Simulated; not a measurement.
**TiO2: single-point calculation**

The run: single-point calculation of TiO2 (P4₂/mnm, 6 atoms in the cell). Method and program: DFT, PBE, PAW with the program's default frozen-core files, scalar-relativistic, no spin polarisation.

Its volume is 0.90 times that of the source entry. It belongs to a series of runs on one base structure; here: volume scaled by 0.9, to set the pressure. Figures and captions count atoms from 1; the log counts them from 0 in places.

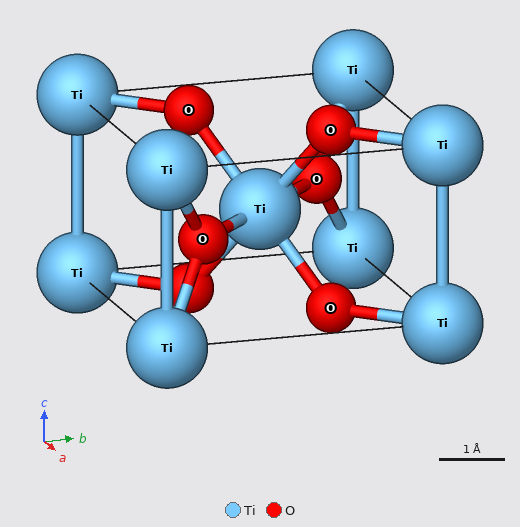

*The structure as given in the input (ball-and-stick view of the cell of the calculation, seen slightly off an axis). An atom can appear more than once, as a periodic image.*

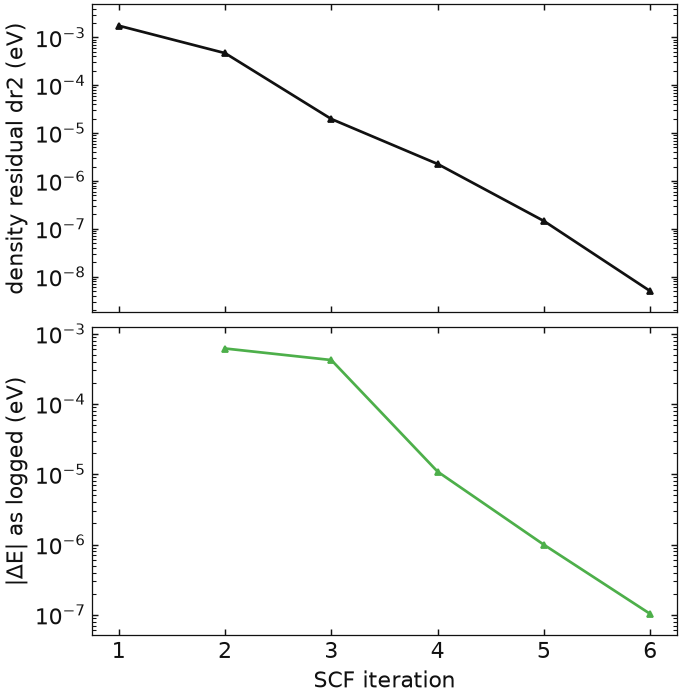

*Convergence of the self-consistent field: density residual dr2 and size of the energy change against the SCF iteration.*

The residual falls at every step.

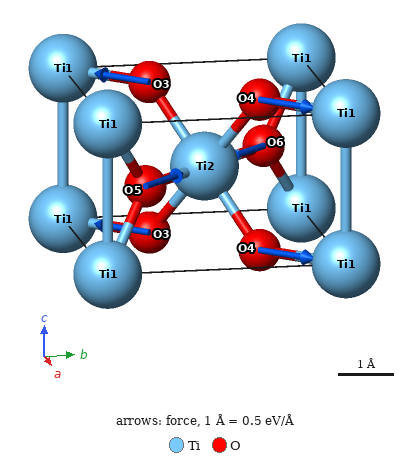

*Forces on the atoms as blue arrows (ball-and-stick view of the cell of the calculation, seen slightly off an axis; atoms are numbered from 1 in the order of the input).*

The largest act on all 4 O atoms (0.62 eV/Å). The geometry is not a stationary point of this energy.

These pictures come from the run below.

Input file
```yaml
crystal:
  lattice:
    - [4.4829337241, 0.0, 0.0]
    - [0.0, 4.4829337241, 0.0]
    - [0.0, 0.0, 2.8616983658]
  atoms:
    - { symbol: Ti, position: [0.0, 0.0, 0.0] }
    - { symbol: Ti, position: [0.5, 0.5, 0.5] }
    - { symbol: O, position: [0.3051264454, 0.3051264454, 0.0] }
    - { symbol: O, position: [0.6948735546, 0.6948735546, 0.0] }
    - { symbol: O, position: [0.8051264454, 0.1948735546, 0.5] }
    - { symbol: O, position: [0.1948735546, 0.8051264454, 0.5] }
kpoints:
  mp_grid: { grid: [7, 7, 11] }
scf:
  occupations: { method: fermi_dirac, width: 0.08 }
hamiltonian:
  xc: pbe
  pseudopotentials: { kind: paw }
output:
  forces: true
  stress: true
  eigenvalues: true
```

Launched with:
```bash
dft run input.yaml --threads 2 --pin off --max-ram 5120MiB --backend cpu --events-out ev --progress --plain --runs-dir out
```

Log
```
Engine: dft, x86_64-unknown-linux-gnu
Pseudopotentials: kind: paw
Pseudopotential: Ti, paw, valence charge 12, recommended cutoff 420 eV (normal), Ti.paw
Pseudopotential: O, paw, valence charge 6, recommended cutoff 420 eV (normal), O.paw
Functional definition: PBE
  parameter kappa = 0.804
  parameter beta = 0.06672455060314922
  exchange = pbe_x(kappa = kappa, mu = beta*pi^2/3)
  correlation = pbe_c(beta = beta)
Crystal: 6 atoms, lattice volume = 57.511 Å³
Basis set: ecut = 420 eV, 1137 PW (Γ), exchange–correlation on 60×60×40 points (8 copies of the dense FFT grid, shifted against one another)
Bands: 30, of which v1, the nominal top of the filled ones, is band 24 counted from 1 (23 counted from 0)
Symmetry: 16 space group operations
Space group: P42/mnm (ITA 136), of the structure as read, at distance tolerance 3.9e-5 Å
k-points: 60 of 539
Non-local potential: Ti, projectors of the file, l = 0: 3, l = 1: 2, l = 2: 3, l = 3: 1
Non-local potential: O, projectors of the file, l = 0: 2, l = 1: 2, l = 2: 1
PAW form: soft (Blöchl's): semilocal exchange-correlation on the pseudo side does not see the compensation charge
PAW one-centre angular grid: Ti, 590 points (default); XC on 64 Gauss nodes
PAW one-centre angular grid: O, 110 points (default); XC on 64 Gauss nodes
Initial density: superposition of atomic densities (neutral atoms: chi_scale 0, normalization atom), corrected by the library's trained network
Initial wavefunctions: pseudopotential atomic-orbital guess
Functional: x = pbe(κ = 0.804, μ = 0.2195149727645171), c = pbe(β = 0.06672455060314922)
SCF iter   1: F=—  HF=-7276.757813 eV  |F-HF|=—  |Δ(HF+E_count)|=         —  Δρ=2.36e-3  dr2=1.76e-3  ethr=1.77e-3  ⟨swp⟩=4.9  Hψ=7199  notcnv=0
preconditioner: auto → Resta (q_TF=auto, 2.647 Å⁻¹)  ε∞=8.7  [insulator: Δε(μ)=2.109 eV  Ē_g=9.999 eV  σ=0.080 eV  W_gap=1.00  n_scr=18 (ndim 8)  ℏωp=27.7 eV  f_vac=0.007  D(μ)=0.00/eV (n_scr^D=0)  ε∞_Penn≈8.7]
SCF iter   2: F=—  HF=-7276.758429 eV  |F-HF|=—  |Δ(HF+E_count)|=   6.16e-4  Δρ=1.22e-3  dr2=4.70e-4  ethr=3.66e-6  ⟨swp⟩=2.1  Hψ=2785  notcnv=0
SCF iter   3: F=—  HF=-7276.758851 eV  |F-HF|=—  |Δ(HF+E_count)|=   4.22e-4  Δρ=1.78e-4  dr2=1.97e-5  ethr=9.78e-7  ⟨swp⟩=2.2  Hψ=3174  notcnv=0
SCF iter   4: F=—  HF=-7276.758862 eV  |F-HF|=—  |Δ(HF+E_count)|=   1.09e-5  Δρ=5.31e-5  dr2=2.26e-6  ethr=4.10e-8  ⟨swp⟩=2.0  Hψ=2461  notcnv=0
SCF iter   5: F=—  HF=-7276.758863 eV  |F-HF|=—  |Δ(HF+E_count)|=   9.93e-7  Δρ=1.46e-5  dr2=1.45e-7  ethr=4.70e-9  ⟨swp⟩=2.0  Hψ=2539  notcnv=0
SCF iter   6: F=-7276.758863 eV  HF=-7276.758863 eV  |F-HF|=4.79e-9  |Δ(HF+E_count)|=   1.03e-7  Δρ=3.02e-6  dr2=4.96e-9  ethr=2.08e-10  ⟨swp⟩=4.5  Hψ=5811  notcnv=0
SCF 1 converged in 6 iterations: F = -7276.758863 eV  dr2 = 4.96e-9
  greatest PAW one-centre occupation: 0.999 electrons in one spin orbital (limit 2), on the Ti atom at site 0 (counted from 0), in its partial waves of l = 0
SCF converged after 6 iterations
Free energy (F): -7276.758863 eV
Harris-Foulkes:  -7276.758863 eV  (|F-HF|=4.79e-9)
Internal energy: -7276.758863 eV  (E = F + TS)
E sigma→0 (E₀):  -7276.758863 eV
Entropy (-TS):   -0.000000 eV (-0.000 meV/atom)
Fermi energy:    11.360641 eV
--- Per-component energies (eV) ---
  E_band       = -333.401867
  E_kinetic    = 1261.424620
  E_local      = -2961.996110  (includes V_loc(G=0)·N_el)
  E_nonlocal   = 197.491151
  E_hartree    = 1138.527304
  E_xc         = -496.105502
  E_vxc        = -628.668134  (∫ρ·V_xc dr)
  E_paw        = -2724.318034  (= ΣΔE_a)
  E_vpaw       = -478.716377  (= ΣTr[D̂ρ^β])
  E_aug_tail   = 0.010116  (compensation charges beyond the density's cutoff)
  E_ewald      = -3691.792408
  E_smearing   = -0.000000  (= −TS)
  E_closure    = 0.000000  (closes the sum)
  Σ components = -7276.758863   (vs F -7276.758863, Δ=0.00e0)
--- Forces (eV/Å), atoms counted from 1 ---
  atom   1  Ti     0.00000000    -0.00000000     0.00000000
  atom   2  Ti     0.00000000     0.00000000     0.00000000
  atom   3  O     -0.44120441    -0.44120441     0.00000000
  atom   4  O      0.44120441     0.44120441     0.00000000
  atom   5  O     -0.44120441     0.44120441     0.00000000
  atom   6  O      0.44120441    -0.44120441     0.00000000
  max |Σ_I F_I| component: 2.78e-16 eV/Å
--- Stress (GPa, compression-positive) ---
       27.221938       0.000000       0.000000
        0.000000      27.221938       0.000000
        0.000000       0.000000      35.664642
  P = ⅓ Tr σ = 30.0362 GPa (300.362 kbar)
--- Band table (eV; the first three rows and the last of 60) ---
  k-point 0: bands = ["-46.1665", "-46.1401", "-22.5925", "-22.5925", "-22.3527", "-22.3527", "-22.2873", "-22.2382", "-8.2156", "-6.9427", "-5.9519", "-5.9519", "4.2494", "4.5759", "4.9044", "6.2539", "6.2539", "7.6658", "7.6658", "8.4006", "9.7198", "9.9144", "9.9144", "10.3420", "12.4681", "12.8327", "13.1128", "13.2140", "13.2140", "15.4344"]
  k-point 1: bands = ["-46.1609", "-46.1356", "-22.5787", "-22.5787", "-22.3500", "-22.3500", "-22.3403", "-22.2942", "-8.1073", "-6.8732", "-6.0109", "-6.0109", "4.3889", "4.6868", "5.0093", "6.1363", "6.1363", "7.8687", "7.8687", "8.1112", "9.3227", "9.7357", "9.7357", "10.3040", "12.7231", "12.9320", "13.0396", "13.3311", "13.3311", "15.4718"]
  k-point 2: bands = ["-46.1460", "-46.1237", "-22.5408", "-22.5408", "-22.4802", "-22.4419", "-22.3435", "-22.3435", "-7.8085", "-6.6942", "-6.1684", "-6.1684", "4.7754", "4.9876", "5.3201", "5.9730", "5.9730", "7.4366", "8.2535", "8.2535", "8.4738", "9.2741", "9.2741", "10.1333", "12.9013", "13.1326", "13.2264", "13.6283", "13.6283", "15.2439"]
  k-point 59: bands = ["-46.0911", "-46.0909", "-22.9043", "-22.9018", "-22.3969", "-22.3929", "-22.3479", "-22.3475", "-6.8534", "-6.7725", "-6.3384", "-6.2512", "5.1003", "5.2616", "5.6466", "5.7829", "6.5420", "6.7105", "7.5458", "7.6021", "8.8461", "8.9137", "9.5847", "9.6513", "13.0517", "13.3082", "13.9316", "14.0591", "14.0753", "14.1989"]
```

Summary

```csv
quantity,value
outcome,converged
space group (tolerance 0.01 Å),P4₂/mnm (136)
electrons treated,48
free energy,−7276.7589 eV
Fermi energy,11.361 eV
pressure,30.04 GPa
largest force (length of the vector),0.624 eV/Å
hardware,"2 threads of AMD EPYC (Zen 3), 189 GiB of memory available, shared host"
wall time,4.5 s (CPU time 8.1 s)
peak memory,0.4 GiB
```

Remarks

The cell is under a pressure of 30 GPa at this level, so it is not at its equilibrium volume.
